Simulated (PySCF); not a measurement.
## Run report: Bi2Se, frequency calculation

Bi2Se, computed with RKS-based PBE, Se def2-TZVP, Bi def2-TZVP with ECP60; non-relativistic Hamiltonian with a scalar-relativistic core potential; density fitting (PySCF 2.14.0).

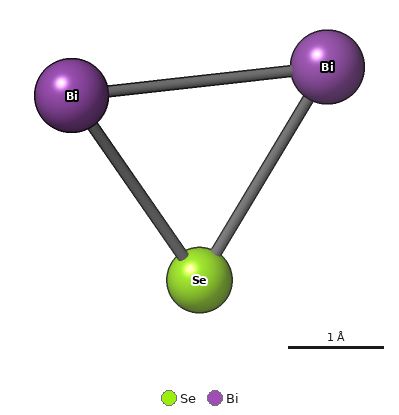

The structure (ball-and-stick view, seen at a tilt). Sticks mark near contacts. Bond lengths as drawn: Bi–Bi 2.77 Å and Bi–Se 2.72 Å.

Results in brief:

| quantity | value |
| --- | --- |
| outcome | converged |
| total energy | −2830.613659 hartree |
| HOMO | −4.27 eV |
| LUMO | −3.80 eV |
| zero-point energy | 0.001064 hartree |
| dipole moment | 2.94 D |
| wavenumbers, lowest and highest | 84 and 223 cm⁻¹ |
| hardware | 4 threads of Arm Neoverse V1, 112 GiB of memory available, shared host |
| wall time | 46 s (CPU time 2.8 min) |
| peak memory | 1.1 GiB |

Input file:
```python
from pyscf import gto, scf, dft
mol = gto.M(atom='''
Se     0.000000     0.000000    -1.968670
Bi     1.386828     0.000000     0.376185
Bi    -1.386828     0.000000     0.376185''',
    basis={'Se': 'def2-TZVP', 'Bi': 'def2-TZVP'},
    ecp={'Bi': 'def2-TZVP'},
    charge=0, spin=0)
mf = dft.RKS(mol, xc='PBE')
mf.grids.atom_grid = (75, 302)
aux = {'Se': 'def2-universal-JKFIT', 'Bi': 'def2-universal-JKFIT'}
mf = mf.density_fit(auxbasis=aux)
mf.conv_tol = 1e-09
mf.diis_space = 10
mf.max_cycle = 60
mf.verbose = 4
mf.kernel()
```

The script is an equivalent of the set-up of the self-consistent field. The run itself was carried out by a driver, which started from the orbitals of the step before it where there was one and computed the further properties.

Command:
```bash
OMP_NUM_THREADS=4 python axn.py task.json out
```

The program's output:
```
init E= -2830.61365911899
  HOMO = -0.157005027657468  LUMO = -0.139750840352678  gap/eV = 0.46951
cycle= 1 E= -2830.61365911899  delta_E= -5.46e-12  |g|= 4.05e-06  |ddm|= 7.48e-06
  HOMO = -0.157004473468051  LUMO = -0.139751133684459  gap/eV = 0.46949
Extra cycle  E= -2830.61365911869  delta_E= 3.01e-10  |g|= 2.48e-05  |ddm|= 5.58e-05
converged SCF energy = -2830.61365911869
```

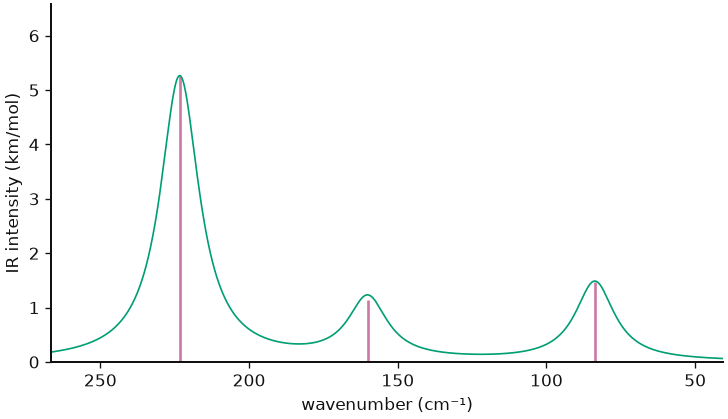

Harmonic infrared spectrum, unscaled: sticks (degenerate modes added up, dark ones marked on the axis) with a Lorentzian envelope of 16 cm⁻¹ full width, scaled to the tallest stick. 3 modes from 84 to 223 cm⁻¹, none imaginary. The strongest line is at 223 cm⁻¹ (5.3 km/mol). All modes, in cm⁻¹ (km/mol): 84 (1.5), 160 (1.1), 223 (5.3).

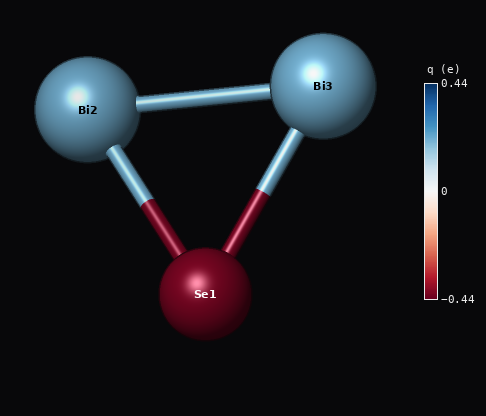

Mulliken charges, as the colour of each atom (ball-and-stick view, seen at a tilt; atoms are numbered from 1 in the order of the input; Mulliken charges depend strongly on the basis). By element: Se −0.42 and Bi +0.21 e.
